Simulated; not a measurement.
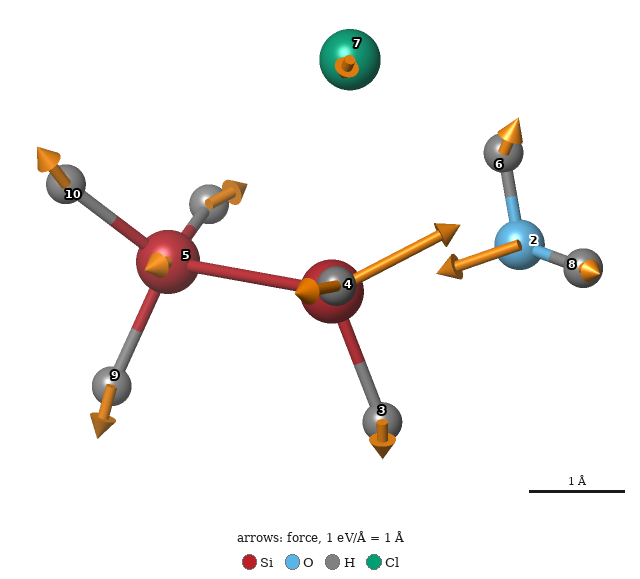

Starting geometry of Si2H7OCl with the computed forces as orange arrows. A ball-and-stick model, seen at a tilt.

The reaction that was planned forms Si1–Cl7, O2–H6 and breaks Si1–O2, H6–Cl7 (atoms numbered from 1 in input order).

Method: RKS PBE0-D4/def2-SVP. Set-up: held fixed: the distance between atoms 1 (Si) and 7 (Cl), the distance between atoms 2 (O) and 6 (H), the distance between atoms 1 (Si) and 2 (O), the distance between atoms 6 (H) and 7 (Cl), counting from 1; force threshold 0.04 eV/Å; at most 150 steps.

> What follows when this structure is relaxed?

It isn't relaxed: the largest force vector, on a Si atom, is 1.54 eV/Å. The final displacements follow the starting forces only in part (cosine between the two patterns 0.32). After 5 geometry steps the energy has fallen by 3.89 kcal/mol. Largest force component left free by the constraints: 0.61 eV/Å at the start, 0.029 eV/Å at the end. An H atom moves most after the best rigid fit: 0.24 Å. By element the largest moves are H 0.24 Å, Cl 0.11 Å, O 0.07 Å, Si 0.06 Å. Some distances before and after: H–Si 1.461 → 1.492 Å, Si–Si 2.313 → 2.335 Å, H–Si 1.491 → 1.511 Å, H–O 0.962 → 0.967 Å. Among the angles between lasting bonds that change: H–Si–Si 132.2° → 120.7°, Si–Si–H 113.5° → 107.1°, H–Si–H 106.3° → 109.6°.

Time and hardware: the PBE0-D4/def2-SVP run behind this (11 atoms in its input) took 14 s (wall time) on 3 threads of Intel Xeon at 2.3 GHz. The command was `dft run in.yaml --threads 3 --pin off --events-out ev --progress --plain --max-ram 6092MiB`. The host was shared, so the time is rough. The program was a development build.
